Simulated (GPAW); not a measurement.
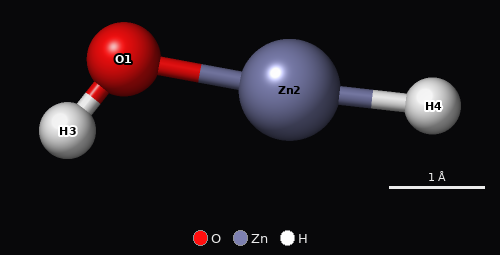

*The input geometry (ball-and-stick view, seen on its broad side; atoms are numbered from 1 in the order of the input). Sticks mark near contacts.*

# Run report: ZnH₂O, molecular dynamics (part 1 of 2)

ZnH₂O, SMILES [OH][ZnH], computed with RPBE/plane waves, RKS, dispersion D3(0), scalar-relativistic datasets (GPAW 26.7.0).

The geometry comes from this level: PBE0-D4/def2-TZVP.

Input (gs.py):
```python
import numpy as np
from ase import Atoms, units
from ase.calculators.mixing import SumCalculator
from ase.md.velocitydistribution import MaxwellBoltzmannDistribution, Stationary, ZeroRotation
from ase.md.verlet import VelocityVerlet
from ase.units import Bohr
from dftd3.ase import DFTD3
from gpaw import GPAW, PW

positions_bohr = np.array(
              [[  0.724143,  -1.844940,   1.031790],
               [  0.137572,   1.121175,  -0.417818],
               [ -0.576744,  -3.099907,   0.942217],
               [ -0.180091,   3.709910,  -1.594740]])
system = Atoms(["O", "Zn", "H", "H"], positions=positions_bohr * Bohr)
system.set_cell([14.0, 14.0, 14.0])
system.center()

dft = GPAW(mode=PW(450), xc="RPBE", maxiter=150, symmetry="off", txt="gs.txt")
system.calc = SumCalculator([DFTD3(method="RPBE", damping="d3zero"), dft])

rng = np.random.default_rng(780)
MaxwellBoltzmannDistribution(system, temperature_K=300, rng=rng)
Stationary(system)
ZeroRotation(system)
dyn = VelocityVerlet(system, timestep=0.5 * units.fs, trajectory="md.traj", logfile="-")
dyn.run(50)
```

Command:
```bash
python3 gs.py
```

Log:
```
DeprecationWarning: Use thermalize_momenta
Time[ps]      Etot[eV]     Epot[eV]     Ekin[eV]    T[K]
0.0000         -13.0024     -13.2232       0.2209   427.1
0.0005         -13.0025     -13.2270       0.2246   434.3
0.0010         -13.0026     -13.2250       0.2224   430.2
0.0015         -13.0026     -13.2158       0.2132   412.3
0.0020         -13.0025     -13.1994       0.1969   380.8
0.0025         -13.0022     -13.1779       0.1756   339.7
0.0030         -13.0019     -13.1553       0.1534   296.7
0.0035         -13.0017     -13.1366       0.1349   261.0
0.0040         -13.0015     -13.1259       0.1244   240.5
0.0045         -13.0016     -13.1253       0.1237   239.3
0.0050         -13.0018     -13.1341       0.1323   256.0
0.0055         -13.0020     -13.1492       0.1472   284.6
0.0060         -13.0023     -13.1658       0.1635   316.2
0.0065         -13.0026     -13.1789       0.1763   341.0
0.0070         -13.0027     -13.1845       0.1818   351.6
0.0075         -13.0026     -13.1808       0.1782   344.7
0.0080         -13.0024     -13.1685       0.1661   321.3
0.0085         -13.0022     -13.1504       0.1483   286.8
0.0090         -13.0020     -13.1300       0.1280   247.6
0.0095         -13.0019     -13.1102       0.1083   209.5
0.0100         -13.0019     -13.0924       0.0905   175.1
0.0105         -13.0019     -13.0766       0.0747   144.5
0.0110         -13.0019     -13.0623       0.0604   116.8
0.0115         -13.0019     -13.0492       0.0474    91.6
0.0120         -13.0018     -13.0382       0.0365    70.5
0.0125         -13.0016     -13.0308       0.0292    56.4
0.0130         -13.0016     -13.0287       0.0272    52.5
0.0135         -13.0015     -13.0333       0.0317    61.4
0.0140         -13.0016     -13.0448       0.0432    83.5
0.0145         -13.0017     -13.0623       0.0605   117.1
0.0150         -13.0019     -13.0836       0.0817   158.0
0.0155         -13.0021     -13.1059       0.1038   200.7
0.0160         -13.0023     -13.1259       0.1237   239.2
0.0165         -13.0024     -13.1412       0.1389   268.6
0.0170         -13.0024     -13.1506       0.1482   286.6
0.0175         -13.0023     -13.1539       0.1516   293.3
0.0180         -13.0022     -13.1524       0.1502   290.5
0.0185         -13.0022     -13.1472       0.1450   280.4
0.0190         -13.0022     -13.1390       0.1368   264.6
0.0195         -13.0021     -13.1283       0.1262   244.1
0.0200         -13.0020     -13.1162       0.1141   220.7
0.0205         -13.0019     -13.1043       0.1025   198.2
0.0210         -13.0017     -13.0955       0.0938   181.4
0.0215         -13.0016     -13.0924       0.0909   175.7
0.0220         -13.0016     -13.0969       0.0954   184.4
0.0225         -13.0017     -13.1090       0.1073   207.6
0.0230         -13.0019     -13.1269       0.1250   241.8
0.0235         -13.0021     -13.1472       0.1451   280.7
0.0240         -13.0023     -13.1660       0.1637   316.6
0.0245         -13.0025     -13.1793       0.1768   342.0
0.0250         -13.0026     -13.1843       0.1817   351.5
```

Trajectory as extended XYZ (Å, eV, eV/Å), 51 frames, from step=0 to step=50:
```
4
Properties=species:S:1:pos:R:3:forces:R:3 step=0 time_fs=0.0 energy=-13.22320 temperature=427.1
O     7.3442    5.8623    7.6950    0.9281   0.0658   0.3161
Zn    7.0338    7.4319    6.9279   -0.1860   0.5660  -0.3124
H     6.6558    5.1982    7.6475   -0.7093  -0.6157  -0.0773
H     6.8657    8.8018    6.3050    0.0324  -0.0563   0.0370
4
Properties=species:S:1:pos:R:3:forces:R:3 step=1 time_fs=0.5 energy=-13.22701 temperature=434.3
O     7.3459    5.8595    7.6970    0.8201   0.0681   0.2707
Zn    7.0336    7.4327    6.9273   -0.1162   0.2370  -0.1439
H     6.6428    5.2088    7.6379   -0.6338  -0.5658  -0.0632
H     6.8644    8.7845    6.3153   -0.0042   0.2188  -0.0923
4
Properties=species:S:1:pos:R:3:forces:R:3 step=2 time_fs=1.0 energy=-13.22497 temperature=430.2
O     7.3477    5.8568    7.6991    0.6073  -0.0208   0.2127
Zn    7.0334    7.4335    6.9268   -0.0434  -0.1090   0.0313
H     6.6283    5.2181    7.6281   -0.4528  -0.4254  -0.0375
H     6.8631    8.7677    6.3253   -0.0447   0.5124  -0.2292
4
Properties=species:S:1:pos:R:3:forces:R:3 step=3 time_fs=1.5 energy=-13.21577 temperature=412.3
O     7.3496    5.8540    7.7012    0.3164  -0.1669   0.1429
Zn    7.0332    7.4343    6.9263    0.0308  -0.4594   0.2074
H     6.6127    5.2264    7.6182   -0.1931  -0.2283   0.0010
H     6.8617    8.7521    6.3347   -0.0875   0.8112  -0.3674
4
Properties=species:S:1:pos:R:3:forces:R:3 step=4 time_fs=2.0 energy=-13.19937 temperature=380.8
O     7.3516    5.8512    7.7033   -0.0148  -0.3315   0.0624
Zn    7.0330    7.4350    6.9258    0.1040  -0.7962   0.3761
H     6.5967    5.2342    7.6083    0.1071  -0.0134   0.0506
H     6.8601    8.7385    6.3433   -0.1302   1.0973  -0.4990
4
Properties=species:S:1:pos:R:3:forces:R:3 step=5 time_fs=2.5 energy=-13.17786 temperature=339.7
O     7.3535    5.8484    7.7055   -0.3469  -0.4800  -0.0251
Zn    7.0328    7.4358    6.9253    0.1736  -1.0980   0.5281
H     6.5809    5.2419    7.5985    0.4085   0.1850   0.1072
H     6.8581    8.7275    6.3506   -0.1698   1.3492  -0.6143
4
Properties=species:S:1:pos:R:3:forces:R:3 step=6 time_fs=3.0 energy=-13.15531 temperature=296.7
O     7.3554    5.8454    7.7076   -0.6467  -0.5876  -0.1135
Zn    7.0326    7.4365    6.9248    0.2364  -1.3421   0.6534
H     6.5661    5.2500    7.5890    0.6776   0.3421   0.1655
H     6.8558    8.7198    6.3565   -0.2028   1.5442  -0.7034
4
Properties=species:S:1:pos:R:3:forces:R:3 step=7 time_fs=3.5 energy=-13.13659 temperature=261.0
O     7.3572    5.8424    7.7097   -0.8895  -0.6399  -0.1972
Zn    7.0325    7.4371    6.9244    0.2896  -1.5086   0.7435
H     6.5529    5.2590    7.5799    0.8897   0.4430   0.2203
H     6.8530    8.7157    6.3608   -0.2261   1.6628  -0.7579
4
Properties=species:S:1:pos:R:3:forces:R:3 step=8 time_fs=4.0 energy=-13.12589 temperature=240.5
O     7.3589    5.8393    7.7118   -1.0596  -0.6309  -0.2712
Zn    7.0323    7.4377    6.9240    0.3307  -1.5839   0.7931
H     6.5418    5.2690    7.5713    1.0284   0.4817   0.2670
H     6.8496    8.7156    6.3632   -0.2372   1.6918  -0.7724
4
Properties=species:S:1:pos:R:3:forces:R:3 step=9 time_fs=4.5 energy=-13.12527 temperature=239.3
O     7.3604    5.8361    7.7139   -1.1479  -0.5614  -0.3320
Zn    7.0321    7.4382    6.9236    0.3587  -1.5639   0.8009
H     6.5332    5.2802    7.5634    1.0849   0.4575   0.3016
H     6.8457    8.7196    6.3637   -0.2347   1.6279  -0.7460
4
Properties=species:S:1:pos:R:3:forces:R:3 step=10 time_fs=5.0 energy=-13.13411 temperature=256.0
O     7.3617    5.8329    7.7159   -1.1497  -0.4342  -0.3775
Zn    7.0320    7.4387    6.9232    0.3738  -1.4559   0.7702
H     6.5272    5.2924    7.5561    1.0544   0.3738   0.3210
H     6.8412    8.7274    6.3625   -0.2191   1.4781  -0.6821
4
Properties=species:S:1:pos:R:3:forces:R:3 step=11 time_fs=5.5 energy=-13.14921 temperature=284.6
O     7.3629    5.8295    7.7178   -1.0651  -0.2563  -0.4049
Zn    7.0319    7.4391    6.9229    0.3773  -1.2751   0.7079
H     6.5237    5.3056    7.5497    0.9382   0.2369   0.3232
H     6.8361    8.7388    6.3596   -0.1921   1.2590  -0.5883
4
Properties=species:S:1:pos:R:3:forces:R:3 step=12 time_fs=6.0 energy=-13.16581 temperature=316.2
O     7.3639    5.8261    7.7197   -0.9002  -0.0344  -0.4138
Zn    7.0317    7.4395    6.9226    0.3726  -1.0428   0.6236
H     6.5225    5.3193    7.5440    0.7416   0.0549   0.3075
H     6.8307    8.7532    6.3554   -0.1559   0.9916  -0.4738
4
Properties=species:S:1:pos:R:3:forces:R:3 step=13 time_fs=6.5 energy=-13.17888 temperature=341.0
O     7.3648    5.8227    7.7215   -0.6668   0.2139  -0.4049
Zn    7.0316    7.4399    6.9223    0.3612  -0.7812   0.5267
H     6.5230    5.3332    7.5390    0.4771  -0.1575   0.2736
H     6.8248    8.7700    6.3499   -0.1144   0.6979  -0.3485
4
Properties=species:S:1:pos:R:3:forces:R:3 step=14 time_fs=7.0 energy=-13.18448 temperature=351.6
O     7.3655    5.8194    7.7233   -0.3872   0.4740  -0.3843
Zn    7.0316    7.4402    6.9220    0.3460  -0.5114   0.4259
H     6.5247    5.3467    7.5347    0.1676  -0.3840   0.2253
H     6.8187    8.7884    6.3437   -0.0703   0.3984  -0.2211
4
Properties=species:S:1:pos:R:3:forces:R:3 step=15 time_fs=7.5 energy=-13.18080 temperature=344.7
O     7.3662    5.8161    7.7250   -0.0947   0.7249  -0.3538
Zn    7.0315    7.4405    6.9218    0.3288  -0.2502   0.3281
H     6.5268    5.3592    7.5310   -0.1535  -0.6030   0.1691
H     6.8124    8.8078    6.3369   -0.0261   0.1094  -0.0985
4
Properties=species:S:1:pos:R:3:forces:R:3 step=16 time_fs=8.0 energy=-13.16855 temperature=321.3
O     7.3669    5.8129    7.7266    0.1691   0.9440  -0.3198
Zn    7.0314    7.4407    6.9216    0.3111  -0.0100   0.2382
H     6.5285    5.3704    7.5276   -0.4437  -0.7912   0.1147
H     6.8060    8.8275    6.3299    0.0164  -0.1580   0.0146
4
Properties=species:S:1:pos:R:3:forces:R:3 step=17 time_fs=8.5 energy=-13.15044 temperature=286.8
O     7.3676    5.8099    7.7282    0.3610   1.1098  -0.2945
Zn    7.0314    7.4410    6.9213    0.2935   0.2024   0.1589
H     6.5292    5.3796    7.5245   -0.6582  -0.9262   0.0731
H     6.7997    8.8468    6.3230    0.0556  -0.3971   0.1155
4
Properties=species:S:1:pos:R:3:forces:R:3 step=18 time_fs=9.0 energy=-13.13002 temperature=247.6
O     7.3684    5.8070    7.7298    0.4437   1.2080  -0.2914
Zn    7.0313    7.4413    6.9211    0.2763   0.3821   0.0918
H     6.5282    5.3866    7.5216   -0.7600  -0.9929   0.0547
H     6.7935    8.8651    6.3163    0.0911  -0.6045   0.2029
4
Properties=species:S:1:pos:R:3:forces:R:3 step=19 time_fs=9.5 energy=-13.11020 temperature=209.5
O     7.3692    5.8043    7.7313    0.3994   1.2339  -0.3172
Zn    7.0313    7.4416    6.9209    0.2596   0.5279   0.0372
H     6.5255    5.3912    7.5189   -0.7311  -0.9861   0.0654
H     6.7876    8.8820    6.3101    0.1223  -0.7794   0.2765
4
Properties=species:S:1:pos:R:3:forces:R:3 step=20 time_fs=10.0 energy=-13.09241 temperature=175.1
O     7.3701    5.8018    7.7328    0.2345   1.1952  -0.3712
Zn    7.0313    7.4419    6.9207    0.2435   0.6401  -0.0050
H     6.5210    5.3935    7.5162   -0.5779  -0.9128   0.1051
H     6.7819    8.8970    6.3045    0.1493  -0.9228   0.3368
4
Properties=species:S:1:pos:R:3:forces:R:3 step=21 time_fs=10.5 energy=-13.07663 temperature=144.5
O     7.3711    5.7995    7.7342   -0.0229   1.1083  -0.4474
Zn    7.0313    7.4423    6.9205    0.2280   0.7208  -0.0356
H     6.5151    5.3936    7.5139   -0.3287  -0.7895   0.1674
H     6.7766    8.9098    6.2998    0.1721  -1.0367   0.3846
4
Properties=species:S:1:pos:R:3:forces:R:3 step=22 time_fs=11.0 energy=-13.06229 temperature=116.8
O     7.3720    5.7974    7.7355   -0.3308   0.9948  -0.5356
Zn    7.0313    7.4427    6.9202    0.2134   0.7715  -0.0551
H     6.5085    5.3918    7.5119   -0.0255  -0.6377   0.2422
H     6.7717    8.9201    6.2960    0.1908  -1.1227   0.4208
4
Properties=species:S:1:pos:R:3:forces:R:3 step=23 time_fs=11.5 energy=-13.04924 temperature=91.6
O     7.3729    5.7954    7.7368   -0.6460   0.8750  -0.6251
Zn    7.0313    7.4431    6.9200    0.2001   0.7949  -0.0643
H     6.5017    5.3885    7.5105    0.2879  -0.4783   0.3184
H     6.7672    8.9278    6.2932    0.2057  -1.1829   0.4462
4
Properties=species:S:1:pos:R:3:forces:R:3 step=24 time_fs=12.0 energy=-13.03823 temperature=70.5
O     7.3737    5.7935    7.7379   -0.9319   0.7664  -0.7060
Zn    7.0313    7.4435    6.9198    0.1886   0.7928  -0.0639
H     6.4957    5.3840    7.5099    0.5738  -0.3291   0.3861
H     6.7633    8.9326    6.2914    0.2167  -1.2189   0.4615
4
Properties=species:S:1:pos:R:3:forces:R:3 step=25 time_fs=12.5 energy=-13.03080 temperature=56.4
O     7.3743    5.7917    7.7390   -1.1619   0.6810  -0.7715
Zn    7.0313    7.4439    6.9196    0.1804   0.7667  -0.0536
H     6.4911    5.3788    7.5102    0.8044  -0.2030   0.4383
H     6.7598    8.9345    6.2908    0.2243  -1.2322   0.4674
```

The GPAW run behind this (4 atoms in its input) took 38 min on one thread of AMD EPYC (Zen 3). The host was shared with other jobs, which can slow a run.
